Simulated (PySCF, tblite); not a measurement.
# C3H4O3: deprotonation

What do calculations give for the deprotonation of C3H4O3 (`O=C1OCCO1`)?

Computed with tblite 0.8.0 and PySCF 2.14.0 and routines of our own; the level stands in each step. Atoms count from 0.

## 1. The starting structure

10 atoms, charge 0, multiplicity 1; geometry from: start built from the parent or by distance geometry.

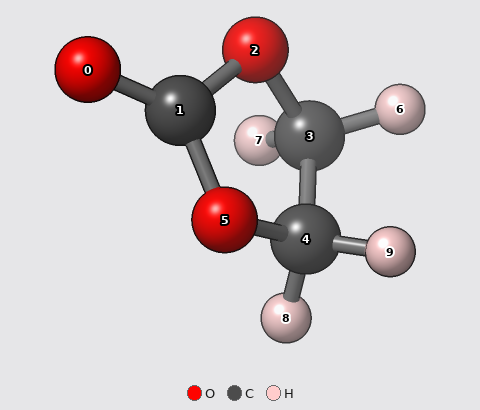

The starting geometry (oxygen red, carbon dark grey, hydrogen pink).

## 2. Relaxing the molecule with GFN2-xTB

The job: settings as JSON, then the geometry in Å.

```
{"job": {"kind": "relax", "xc": "GFN2-xTB", "basis": "xTB"}, "charge": 0, "multiplicity": 1}
O      2.757300    -0.203700    -0.270700
C      1.494300    -0.068000    -0.000800
O      0.652600    -1.084100     0.470800
C     -0.682700    -0.718200     0.019000
C     -0.581300     0.777200    -0.042200
O      0.765600     1.122700    -0.070000
H     -1.405200    -1.016600     0.816200
H     -0.830700    -1.221100    -0.918600
H     -1.115000     1.192100    -0.918700
H     -1.037100     1.228900     0.869900
```

The run is started by

```bash
> OMP_NUM_THREADS=1 python redox_run.py task.json out
```

One launch serves the whole session: the jobs run in the order shown.

The log of the run:

```text
step      E/eV     max force
  0    -561.98930    7.631
  1    -562.45630    7.918
  2    -562.68692    2.412
  3    -562.73658    0.999
  4    -562.76945    0.639
  5    -562.78429    0.740
  6    -562.80414    0.451
  7    -562.81766    0.503
  8    -562.83918    0.760
  9    -562.85188    0.548
 10    -562.85989    0.229
 11    -562.86487    0.227
 12    -562.87259    0.392
 13    -562.88081    0.329
 14    -562.88673    0.209
 15    -562.89016    0.146
 16    -562.89237    0.142
 17    -562.89426    0.136
 18    -562.89581    0.105
 19    -562.89678    0.084
 20    -562.89737    0.070
 21    -562.89782    0.064
 22    -562.89827    0.061
 23    -562.89869    0.046
 24    -562.89902    0.051
 25    -562.89924    0.057
 26    -562.89943    0.051
 27    -562.89966    0.049
 28    -562.89995    0.059
 29    -562.90032    0.066
 30    -562.90079    0.083
 31    -562.90147    0.094
 32    -562.90244    0.100
 33    -562.90367    0.116
 34    -562.90484    0.091
 35    -562.90559    0.045
 36    -562.90588    0.033
 37    -562.90599    0.041
 38    -562.90606    0.022
 39    -562.90612    0.018
 40    -562.90615    0.010
 41    -562.90616    0.010
```

Step by step: (not every step is listed)

```csv
step,energy from step 0 (eV),largest force (eV/Å)
0,0.0000,7.6306
1,-0.4670,7.9182
2,-0.6976,2.4122
3,-0.7473,0.9994
4,-0.7802,0.6393
5,-0.7950,0.7399
6,-0.8148,0.4508
7,-0.8284,0.5031
8,-0.8499,0.7602
10,-0.8706,0.2288
12,-0.8833,0.3916
14,-0.8974,0.2094
16,-0.9031,0.1424
18,-0.9065,0.1053
20,-0.9081,0.0700
22,-0.9090,0.0610
24,-0.9097,0.0508
26,-0.9101,0.0514
28,-0.9107,0.0591
30,-0.9115,0.0825
32,-0.9131,0.1003
34,-0.9155,0.0911
36,-0.9166,0.0332
37,-0.9167,0.0410
38,-0.9168,0.0224
39,-0.9168,0.0180
40,-0.9169,0.0103
41,-0.9169,0.0097
```

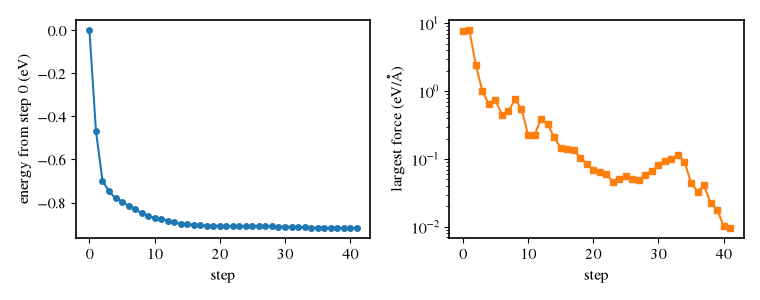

Energy and largest force along the relaxation.

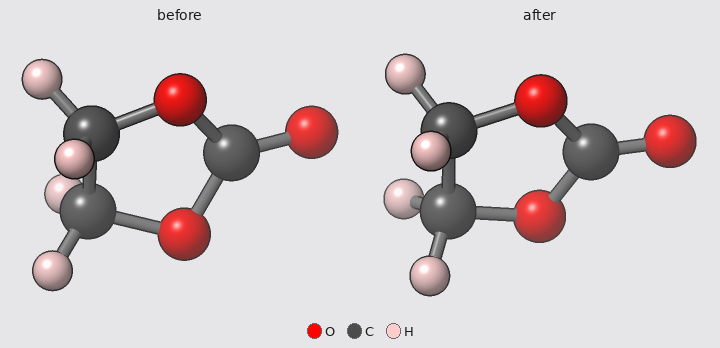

The geometry before (left) and after (right).

Close pairs (by a distance rule), those that changed most:

```
 bond  before (Å)  after (Å)  change (Å)
O0–C1       1.299      1.184      -0.115
C1–O2       1.401      1.345      -0.057
C1–O5       1.398      1.345      -0.053
O2–C3       1.456      1.414      -0.043
C3–C4       1.500      1.543      +0.042
C3–H6       1.117      1.093      -0.023
C4–O5       1.391      1.414      +0.023
C4–H9       1.115      1.093      -0.022
```

The final coordinates are the input of the step that follows.

## 3. Vibrational analysis with GFN2-xTB

The job: settings as JSON, then the geometry in Å.

```
{"job": {"kind": "ir", "xc": "GFN2-xTB", "basis": "xTB"}, "charge": 0, "multiplicity": 1}
O      2.684453    -0.119979     0.028610
C      1.501822    -0.066884     0.013170
O      0.690185    -1.137486     0.069666
C     -0.665834    -0.739490     0.034459
C     -0.595590     0.798650    -0.059059
O      0.791337     1.072459    -0.061812
H     -1.158289    -1.087007     0.946350
H     -1.144533    -1.196801    -0.835349
H     -1.034512     1.188351    -0.981385
H     -1.051274     1.297496     0.800294
```

The log of the run:

```text
mode    cm-1     km/mol
  1      89.5      0.00
  2     186.4      1.27
  3     494.2      4.35
  4     683.3      0.00
  5     704.0     79.10
  6     729.6      0.07
  7     854.7      0.34
  8     929.4      6.36
  9     997.4     24.18
 10    1062.9    243.14
 11    1094.7    174.60
 12    1097.6    269.07
 13    1105.6      0.03
 14    1162.4      3.97
 15    1169.1      0.00
 16    1287.9      4.22
 17    1289.3     51.10
 18    1464.1      4.50
 19    1482.4      2.08
 20    1863.5    738.89
 21    2948.1      0.07
 22    2962.0     27.82
 23    2971.4      9.37
 24    2973.3     18.58
ZPE 189.027  H(298)-E 204.784  G(298)-E 115.438 kJ/mol  S 299.67 J/(mol K)
```

Hardware: 1 thread of Arm Neoverse N1, shared host.

The strongest bands and the atoms that carry them (share of the mass-weighted mode):

```
cm⁻¹  km/mol                               atoms
 704    79.1                             C1 80 %
 997    24.2                    C4 30 %, C3 30 %
1063   243.1           C1 31 %, O5 17 %, O2 16 %
1095   174.6  O5 25 %, C4 25 %, O2 23 %, C3 22 %
1098   269.1  C1 31 %, O2 21 %, O5 18 %, C3 16 %
1289    51.1  H6 17 %, H7 17 %, H8 16 %, H9 16 %
1864   738.9                    C1 64 %, O0 36 %
2962    27.8  H6 25 %, H7 25 %, H8 23 %, H9 18 %
```

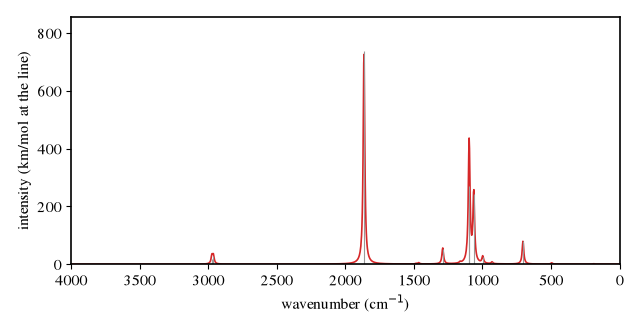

The infrared spectrum from these modes, unscaled. Lines are broadened to a width of 14 cm⁻¹ (Lorentzian).

## 4. Optimising the geometry at PBE0-D3(BJ)/ma-def2-SVP

The job, as its differences from that of step 3:

```diff
@@ -1,2 +1,2 @@
-{"job": {"kind": "ir", "xc": "GFN2-xTB", "basis": "xTB"}, "charge": 0, "multiplicity": 1}
+{"job": {"xc": "PBE0", "basis": "ma-def2-SVP", "d3": "d3bj", "grid": 1, "kind": "geom"}, "charge": 0, "multiplicity": 1}
 O      2.684453    -0.119979     0.028610
```

The log of the run:

```text
step   0  E = -341.79639901  max force = 0.007041
step   1  E = -341.79668871  max force = 0.002118
step   2  E = -341.79678078  max force = 0.001037
step   3  E = -341.79679526  max force = 0.000473
step   4  E = -341.79681158  max force = 0.000941
step   5  E = -341.79686257  max force = 0.001819
step   6  E = -341.79689816  max force = 0.000887
step   7  E = -341.79692340  max force = 0.001488
step   8  E = -341.79698105  max force = 0.001759
step   9  E = -341.79701698  max force = 0.000841
step  10  E = -341.79705897  max force = 0.001833
step  11  E = -341.79714895  max force = 0.002824
step  12  E = -341.78518050  max force = 0.033338
step  13  E = -341.79666691  max force = 0.011566
step  14  E = -341.79748437  max force = 0.002480
step  15  E = -341.79751552  max force = 0.001422
step  16  E = -341.79752909  max force = 0.000969
step  17  E = -341.79753510  max force = 0.000163
optimisation converged
```

Run time: 2.2 min. Hardware: 1 thread of Arm Neoverse N1, shared host.

Relaxation path: (the energy doesn't fall at every step)

| step | energy from step 0 (eV) | largest force component (eV/Å) |
| --- | --- | --- |
| 0 | 0.0000 | 0.3621 |
| 1 | -0.0079 | 0.1089 |
| 2 | -0.0104 | 0.0533 |
| 3 | -0.0108 | 0.0243 |
| 4 | -0.0112 | 0.0484 |
| 5 | -0.0126 | 0.0935 |
| 6 | -0.0136 | 0.0456 |
| 7 | -0.0143 | 0.0765 |
| 8 | -0.0158 | 0.0905 |
| 9 | -0.0168 | 0.0432 |
| 10 | -0.0180 | 0.0943 |
| 11 | -0.0204 | 0.1452 |
| 12 | 0.3053 | 1.7143 |
| 13 | -0.0073 | 0.5947 |
| 14 | -0.0295 | 0.1275 |
| 15 | -0.0304 | 0.0731 |
| 16 | -0.0308 | 0.0498 |
| 17 | -0.0309 | 0.0084 |

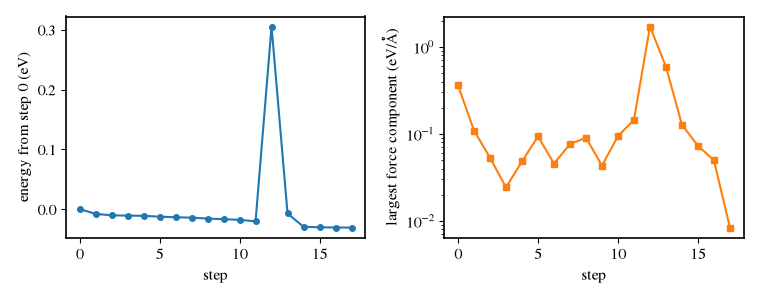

Energy and force, step by step.

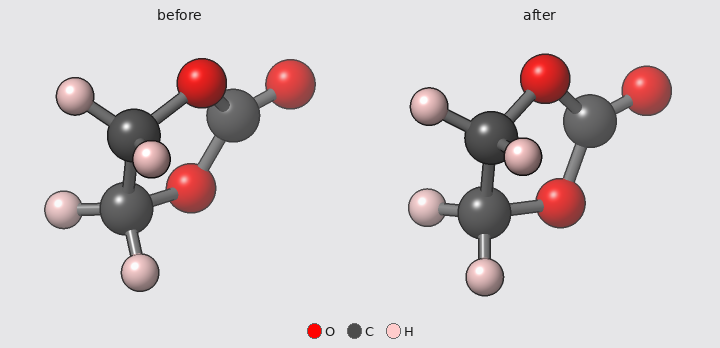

The geometry before (left) and after (right).

Close pairs (by a distance rule), those that changed most:

| bond | before (Å) | after (Å) | change (Å) |
| --- | --- | --- | --- |
| C3–C4 | 1.543 | 1.524 | -0.018 |
| C3–H7 | 1.093 | 1.103 | +0.010 |
| C4–H9 | 1.093 | 1.103 | +0.009 |
| C1–O2 | 1.345 | 1.350 | +0.006 |
| C1–O5 | 1.345 | 1.350 | +0.006 |
| C3–H6 | 1.093 | 1.098 | +0.005 |
| C4–H8 | 1.093 | 1.098 | +0.004 |
| C4–O5 | 1.414 | 1.418 | +0.004 |

The next job starts from the end point, and lists it.

```csv
at the end point,value
point group (found at 0.08 Å tolerance),C2
"rotational constants (GHz, main isotopes)","8.164, 3.878, 2.747"
dipole moment (D),5.63
```

## 5. Harmonic vibrations (C₃H₄O₃): PBE0-D3(BJ)/ma-def2-SVP

The job: settings as JSON, then the geometry in Å.

```
{"job": {"xc": "PBE0", "basis": "ma-def2-SVP", "d3": "d3bj", "grid": 2, "kind": "hessian"}, "charge": 0, "multiplicity": 1}
O      2.677807    -0.188146     0.014285
C      1.494475    -0.103852     0.007445
O      0.644356    -1.080088     0.391483
C     -0.684579    -0.711227     0.063153
C     -0.577578     0.802414    -0.081830
O      0.795937     0.983409    -0.384025
H     -1.358983    -1.035315     0.866214
H     -0.975050    -1.206812    -0.878039
H     -1.185199     1.215295    -0.897389
H     -0.814378     1.334539     0.854272
```

The log of the run:

```text
coarse grid: 9000 points
cycle   1  E = -341.5646635587  dE =  1.234e+00  |g| = 9.348e-01  |ddm| = 3.640e+00
cycle   2  E = -341.1997050294  dE =  3.650e-01  |g| = 1.683e+00  |ddm| = 3.067e+00
cycle   3  E = -341.7175786435  dE = -5.179e-01  |g| = 2.652e-01  |ddm| = 2.166e+00
cycle   4  E = -341.7301854166  dE = -1.261e-02  |g| = 7.552e-02  |ddm| = 3.059e-01
cycle   5  E = -341.7311916942  dE = -1.006e-03  |g| = 8.360e-03  |ddm| = 5.840e-02
cycle   6  E = -341.7312058446  dE = -1.415e-05  |g| = 3.507e-03  |ddm| = 1.155e-02
cycle   7  E = -341.7312084672  dE = -2.623e-06  |g| = 7.594e-04  |ddm| = 3.868e-03
final grid: 88736 points
cycle   8  E = -341.7975197569  dE = -8.369e-06  |g| = 1.359e-02  |ddm| = 3.669e-02
cycle   9  E = -341.7974773852  dE =  4.237e-05  |g| = 2.033e-02  |ddm| = 3.168e-02
cycle  10  E = -341.7975535669  dE = -7.618e-05  |g| = 2.094e-03  |ddm| = 2.053e-02
cycle  11  E = -341.7975543802  dE = -8.133e-07  |g| = 2.349e-04  |ddm| = 2.015e-03
cycle  12  E = -341.7975543895  dE = -9.362e-09  |g| = 9.273e-05  |ddm| = 2.975e-04
cycle  13  E = -341.7975543914  dE = -1.894e-09  |g| = 1.466e-05  |ddm| = 1.076e-04
cycle  14  E = -341.7975543915  dE = -5.411e-11  |g| = 2.125e-06  |ddm| = 2.489e-05
converged SCF energy = -341.7975543915

mode    cm-1
  1     185.6
  2     191.7
  3     537.2
  4     700.4
  5     736.9
  6     789.8
  7     903.3
  8     934.3
  9     986.9
 10    1103.5
 11    1142.5
 12    1170.1
 13    1176.1
 14    1242.6
 15    1243.6
 16    1393.5
 17    1402.2
 18    1499.2
 19    1506.8
 20    1968.0
 21    3079.7
 22    3082.9
 23    3165.3
 24    3174.1
ZPE 199.277  H(298)-E 214.244  G(298)-E 126.627 kJ/mol  S 293.87 J/(mol K)
```

Wall time 5.3 min (1 thread of Arm Neoverse N1, shared host); peak memory 1.8 GiB.

Zero-point energy 199.28 kJ/mol (xTB gave 189.03).

## 6. Single point (C3H4O3): PBE0-D3(BJ)/ma-def2-TZVP

Geometry: PBE0-D3(BJ)/ma-def2-SVP.

The job, as its differences from that of step 5:

```diff
@@ -1,2 +1,2 @@
-{"job": {"xc": "PBE0", "basis": "ma-def2-SVP", "d3": "d3bj", "grid": 2, "kind": "hessian"}, "charge": 0, "multiplicity": 1}
+{"job": {"kind": "sp", "xc": "PBE0", "basis": "ma-def2-TZVP", "d3": "d3bj", "grid": 2}, "charge": 0, "multiplicity": 1}
 O      2.677807    -0.188146     0.014285
```

The log of the run:

```text
coarse grid: 9000 points
cycle   1  E = -342.0076643458  dE =  1.266e+00  |g| = 9.963e-01  |ddm| = 2.426e+00
cycle   2  E = -341.6236761177  dE =  3.840e-01  |g| = 1.778e+00  |ddm| = 1.754e+00
cycle   3  E = -342.1695292202  dE = -5.459e-01  |g| = 2.735e-01  |ddm| = 1.210e+00
cycle   4  E = -342.1820342266  dE = -1.251e-02  |g| = 8.650e-02  |ddm| = 1.981e-01
cycle   5  E = -342.1832242587  dE = -1.190e-03  |g| = 1.210e-02  |ddm| = 4.209e-02
cycle   6  E = -342.1832541779  dE = -2.992e-05  |g| = 4.529e-03  |ddm| = 1.001e-02
cycle   7  E = -342.1832581221  dE = -3.944e-06  |g| = 9.604e-04  |ddm| = 2.984e-03
final grid: 88736 points
cycle   8  E = -342.1790813110  dE = -3.997e-05  |g| = 1.420e-02  |ddm| = 6.081e-02
cycle   9  E = -342.1790375473  dE =  4.376e-05  |g| = 2.122e-02  |ddm| = 1.814e-02
cycle  10  E = -342.1791145355  dE = -7.699e-05  |g| = 2.087e-03  |ddm| = 1.196e-02
cycle  11  E = -342.1791152610  dE = -7.255e-07  |g| = 4.409e-04  |ddm| = 1.287e-03
cycle  12  E = -342.1791152921  dE = -3.103e-08  |g| = 1.264e-04  |ddm| = 3.002e-04
cycle  13  E = -342.1791152954  dE = -3.328e-09  |g| = 2.580e-05  |ddm| = 9.306e-05
converged SCF energy = -342.1791152954
```

It took 17 s on 1 thread of Arm Neoverse N1, shared host.

## 7. Relaxing the molecule with GFN2-xTB

This step treats C3H3O3−, `O=C1O[CH-]CO1`.

The job: settings as JSON, then the geometry in Å.

```
{"job": {"kind": "relax", "xc": "GFN2-xTB", "basis": "xTB"}, "charge": -1, "multiplicity": 1}
O      2.694100    -0.194300     0.009000
C      1.483700    -0.095200    -0.015600
O      0.661800    -1.087700     0.394700
C     -0.687100    -0.696600     0.042600
C     -0.580800     0.798600    -0.070500
O      0.784900     0.981700    -0.392800
H     -0.974600    -1.201000    -0.889000
H     -1.173800     1.224300    -0.892400
H     -0.805400     1.327700     0.853000
```

The log of the run:

```text
step      E/eV     max force
  0    -553.20636    2.745
  1    -553.42861    1.540
  2    -553.47543    0.807
  3    -553.48941    0.561
  4    -553.49487    0.193
  5    -553.49764    0.198
  6    -553.49954    0.153
  7    -553.50044    0.120
  8    -553.50116    0.082
  9    -553.50181    0.114
 10    -553.50243    0.107
 11    -553.50293    0.064
 12    -553.50333    0.055
 13    -553.50367    0.058
 14    -553.50399    0.059
 15    -553.50433    0.065
 16    -553.50471    0.071
 17    -553.50510    0.064
 18    -553.50543    0.057
 19    -553.50572    0.064
 20    -553.50605    0.073
 21    -553.50642    0.072
 22    -553.50675    0.060
 23    -553.50696    0.031
 24    -553.50705    0.025
 25    -553.50710    0.019
 26    -553.50714    0.016
 27    -553.50716    0.017
 28    -553.50719    0.018
 29    -553.50723    0.021
 30    -553.50728    0.019
 31    -553.50733    0.018
 32    -553.50735    0.014
 33    -553.50737    0.013
 34    -553.50738    0.009
```

Along the way: (not every step is listed)

| step | energy from step 0 (eV) | largest force (eV/Å) |
| --- | --- | --- |
| 0 | 0.0000 | 2.7451 |
| 1 | -0.2223 | 1.5403 |
| 2 | -0.2691 | 0.8065 |
| 3 | -0.2831 | 0.5608 |
| 4 | -0.2885 | 0.1926 |
| 5 | -0.2913 | 0.1979 |
| 6 | -0.2932 | 0.1531 |
| 7 | -0.2941 | 0.1199 |
| 8 | -0.2948 | 0.0818 |
| 10 | -0.2961 | 0.1066 |
| 12 | -0.2970 | 0.0553 |
| 14 | -0.2976 | 0.0594 |
| 16 | -0.2984 | 0.0713 |
| 18 | -0.2991 | 0.0574 |
| 20 | -0.2997 | 0.0735 |
| 22 | -0.3004 | 0.0598 |
| 24 | -0.3007 | 0.0246 |
| 26 | -0.3008 | 0.0157 |
| 28 | -0.3008 | 0.0182 |
| 29 | -0.3009 | 0.0209 |
| 30 | -0.3009 | 0.0188 |
| 31 | -0.3010 | 0.0176 |
| 32 | -0.3010 | 0.0136 |
| 33 | -0.3010 | 0.0130 |
| 34 | -0.3010 | 0.0091 |

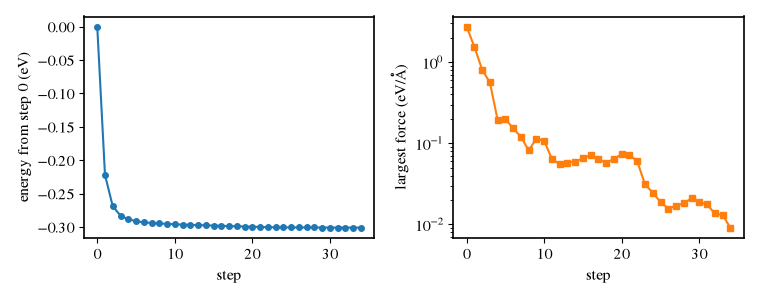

Energy and largest force along the relaxation.

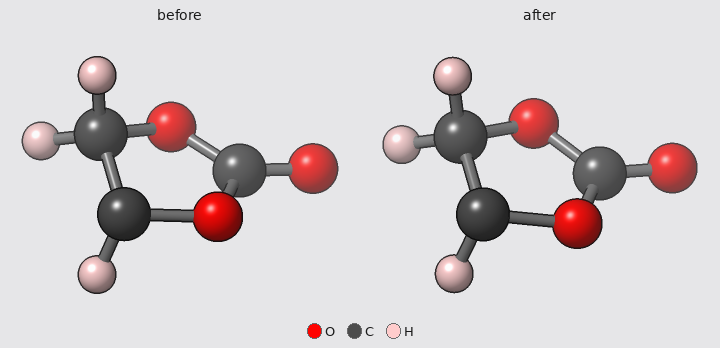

The geometry before (left) and after (right).

Close pairs (by a distance rule), those that changed most:

| bond | before (Å) | after (Å) | change (Å) |
| --- | --- | --- | --- |
| C1–O2 | 1.352 | 1.289 | -0.063 |
| O2–C3 | 1.448 | 1.494 | +0.046 |
| C3–C4 | 1.503 | 1.534 | +0.031 |
| C3–H6 | 1.098 | 1.121 | +0.024 |
| C4–O5 | 1.415 | 1.438 | +0.023 |
| C1–O5 | 1.338 | 1.361 | +0.023 |
| C4–H8 | 1.088 | 1.107 | +0.019 |
| C4–H7 | 1.099 | 1.100 | +0.001 |

The end geometry stands in the next job.

## 8. Vibrational analysis with GFN2-xTB

The job: settings as JSON, then the geometry in Å.

```
{"job": {"kind": "ir", "xc": "GFN2-xTB", "basis": "xTB"}, "charge": -1, "multiplicity": 1}
O      2.702484    -0.164052     0.013262
C      1.487772    -0.127147    -0.007402
O      0.703038    -1.112939     0.264219
C     -0.734230    -0.726021     0.133391
C     -0.572894     0.784122    -0.085107
O      0.826501     1.021188    -0.317045
H     -1.017189    -1.179021    -0.852425
H     -1.145470     1.199335    -0.927865
H     -0.847099     1.362054     0.817968
```

The log of the run:

```text
mode    cm-1     km/mol
  1     146.0     14.46
  2     201.6      9.83
  3     480.5      7.33
  4     665.0      1.80
  5     700.1     10.60
  6     712.2     64.93
  7     849.9     67.71
  8     907.0     24.78
  9     936.4     79.64
 10     960.7     21.94
 11     976.6     92.40
 12    1140.1     14.62
 13    1181.9     35.47
 14    1207.2    130.84
 15    1292.2     86.75
 16    1307.1    209.25
 17    1513.4     18.24
 18    1755.0    812.65
 19    2606.1    442.21
 20    2757.2    189.17
 21    2852.7    158.80
ZPE 150.424  H(298)-E 165.927  G(298)-E 75.742 kJ/mol  S 302.48 J/(mol K)
```

Hardware: 1 thread of Arm Neoverse N1, shared host.

Which atoms move in the most intense modes:

| cm⁻¹ | km/mol | atoms |
| --- | --- | --- |
| 977 | 92.4 | O5 46 %, C4 41 % |
| 1207 | 130.8 | C1 24 %, O2 22 %, H6 22 %, H7 13 % |
| 1292 | 86.8 | H6 65 % |
| 1307 | 209.2 | H8 42 %, C1 18 %, H7 15 %, C4 13 % |
| 1755 | 812.6 | C1 67 %, O0 30 % |
| 2606 | 442.2 | H6 92 % |
| 2757 | 189.2 | H8 80 %, H7 12 % |
| 2853 | 158.8 | H7 80 %, H8 14 % |

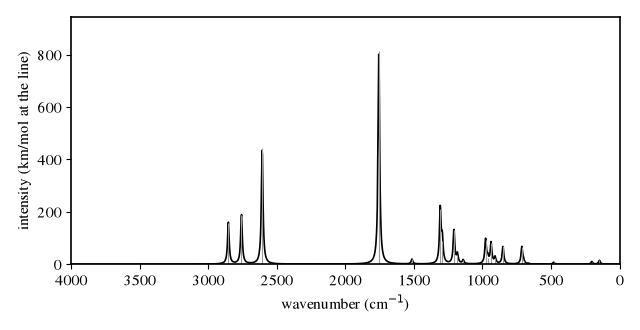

The infrared spectrum from these modes, unscaled. Lines are broadened to a width of 14 cm⁻¹ (Lorentzian).

(Continued in part 2 of 3.)
